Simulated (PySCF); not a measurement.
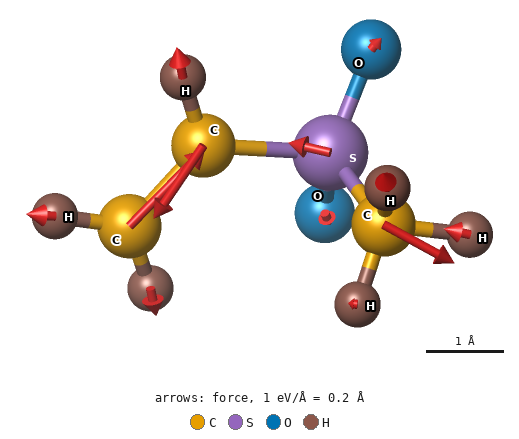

Starting geometry of C3H6O2S with the computed forces as red arrows. Style: ball-and-stick. Shown at a tilt.

The start comes from MMFF94s. Its atoms were then displaced at random by about 0.03 Å.

All numbers below come from PySCF, PBE0-D3(BJ)/def2-SVP geometry optimisation, gas phase. 

> Is this structure relaxed? If not, where do the atoms go?

It isn't relaxed: the largest force vector, on a C atom, is 7.01 eV/Å. The final displacements have little in common with the starting forces (cosine between the two patterns 0.13). Over 9 geometry steps the energy falls by 0.954 eV. The atom that moves furthest after the best rigid fit is an H atom (0.56 Å). By element the largest moves are H 0.56 Å, O 0.34 Å, C 0.28 Å, S 0.18 Å. Among the contacts that change: C–S 1.680 → 1.785 Å, C–C 1.431 → 1.329 Å, C–H 1.177 → 1.099 Å, C–H 1.042 → 1.093 Å. Bond angles that change, for instance: H–C–H 101.7° → 110.6°, S–C–H 115.7° → 109.2°, C–S–C 98.4° → 103.8°. Among other motions, groups turn about C–S by about 30°. The run took 50 s on 1 thread of Arm Neoverse V1 (shared host).
